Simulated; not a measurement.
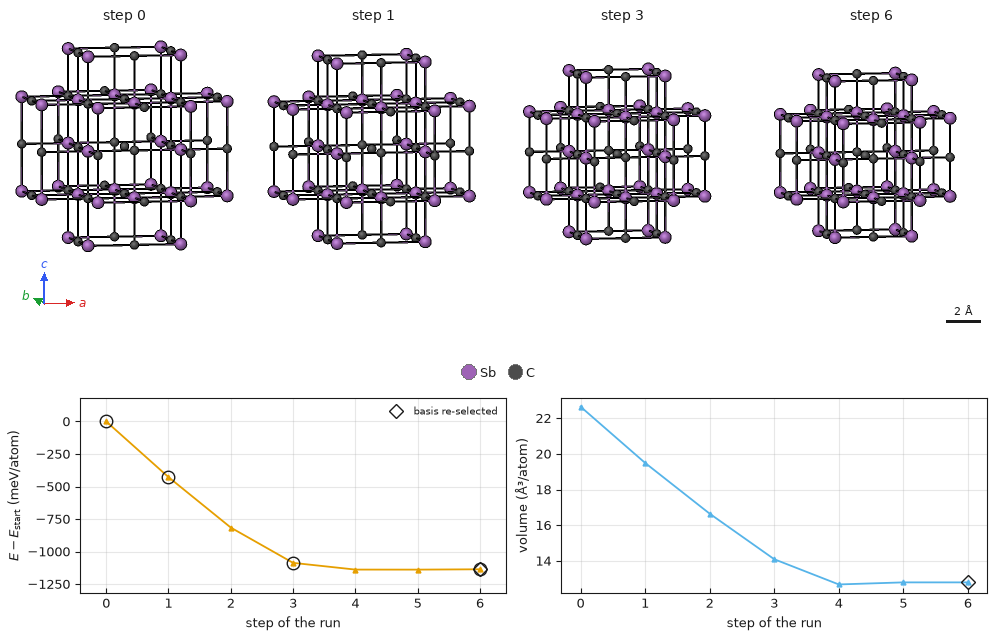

Frames of a relaxation of solid Sb$_{3}$C$_{5}$ (a generated structure, set up in Pm-3m) (coarse preliminary run), marked on the history of the run. A ball-and-stick model of the cell of the calculation, seen from a free direction.

Method: DFT PBE, scalar-relativistic, plane waves, PAW.

The input:
```yaml
crystal:
  lattice:
    - [5.65836748, 0.0, 0.0]
    - [0.0, 5.65836748, 0.0]
    - [0.0, 0.0, 5.65836748]
  atoms:
    - { symbol: Sb, position: [0.5, 0.0, 0.0] }
    - { symbol: Sb, position: [0.0, 0.5, 0.0] }
    - { symbol: Sb, position: [0.0, 0.0, 0.5] }
    - { symbol: C, position: [0.0, 0.5, 0.5] }
    - { symbol: C, position: [0.5, 0.0, 0.5] }
    - { symbol: C, position: [0.5, 0.5, 0.0] }
    - { symbol: C, position: [0.0, 0.0, 0.0] }
    - { symbol: C, position: [0.5, 0.5, 0.5] }
basis:
  ecutwfc: 420
kpoints:
  mp_grid: { grid: [4, 4, 4] }
hamiltonian:
  xc: pbe
scf:
  occupations: { method: gaussian, width: 0.1 }
  lower_state_search: "off"
output:
  forces: true
  stress: true
  eigenvalues: true
relax:
  adjacent_minimum: "off"
  f_tol: 0.04
  max_steps: 70
  cell: { stress_tol: 0.4 }
```

Run as
```bash
dft run input.yaml --threads 1 --pin off --max-ram 2048MiB --backend cpu --events-out ev --progress --plain --runs-dir out
```

**What happens along the run?**

The atoms keep their places relative to the cell (all moves are under 0.005 Å). Cell: a = b = c 5.658 → 4.678 Å (−17.3 %). Volume −43.5 %. Some distances before and after: Sb1–C5 2.829 → 2.339 Å. The space group stays Pm-3m (No. 221). After 5 accepted moves (6 points after the start) the energy has fallen by 1136 meV per atom. All forces vanish by symmetry, so only the cell relaxes. The pressure goes from −20.78 to −0.23 GPa. At 1 point the geometry stayed and the basis and grid were re-selected for the new cell (energy shift of 2.6 meV per atom at most each time). The run took 20 s on 1 thread of Intel(R) Xeon(R) 6975P-C (Granite Rapids), with other jobs on the host, peak memory 0.46 GiB. Energy changes below include the shifts from bases selected anew. From step 0 to 1: volume −13.9 %, energy −428 meV per atom. From step 1 to 3: volume −27.7 %, energy −659 meV per atom. From step 3 to 6: volume −9.2 %, energy −49.4 meV per atom.
